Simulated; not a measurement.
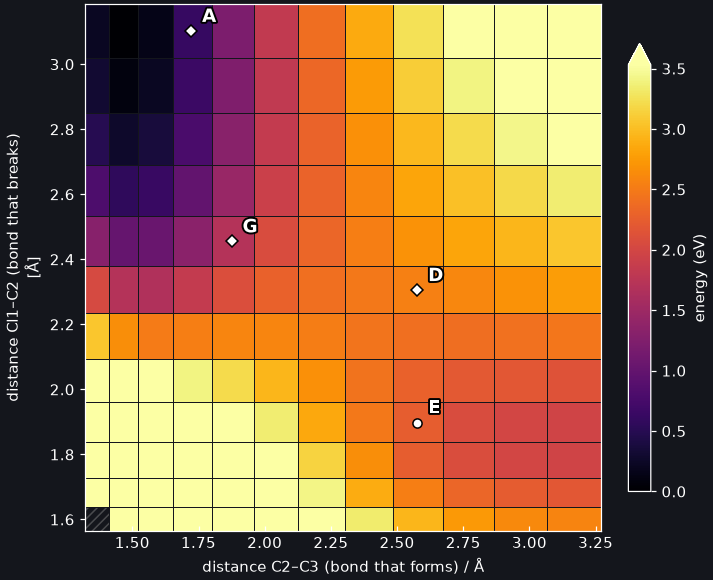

The reacting system C₂H₃ClN (fragments CH₃Cl + CN where the first distance is long, Cl + C₂H₃N where the second is long), charge −1. Coordinates scanned: (1) distance C2–C3 (bond that forms); (2) distance Cl1–C2 (bond that breaks). Relaxed at each point: all other coordinates. The scan uses a 12 × 12 grid. At 1 point there is no value. Points are written as (first, second). All energies are given in eV relative to the lowest grid point. Energies and slopes of some neighbouring points disagree (a jump in structure or state, or too coarse a mesh). The reference is spin-restricted, so regions where a bond is pulled apart into radicals lie too high. All numbers below come from RHF/def2-SVPD.

Drawn: one coloured cell a grid point, one colour for all values above the top of the scale, hatched blanks where no value was computed, lettered points.

Is D the lowest point of the computed grid?

Answer. No. D lies 2.54 eV above the lowest grid point, which is at (1.458 Å, 3.102 Å).

Rank the lettered points by energy, lowest first.

Answer. A (0.61 eV), G (1.71 eV), E (2.24 eV), D (2.54 eV).

Run time: the run behind this (7 atoms in its input) took 24 min of wall time on one thread of Arm Neoverse V2. Command: `dft run input.yaml --threads 1 --pin off --max-ram 2560MiB --backend cpu --events-out ev --progress --plain --runs-dir out`. The host was shared, so the time is rough. The program was a development build.
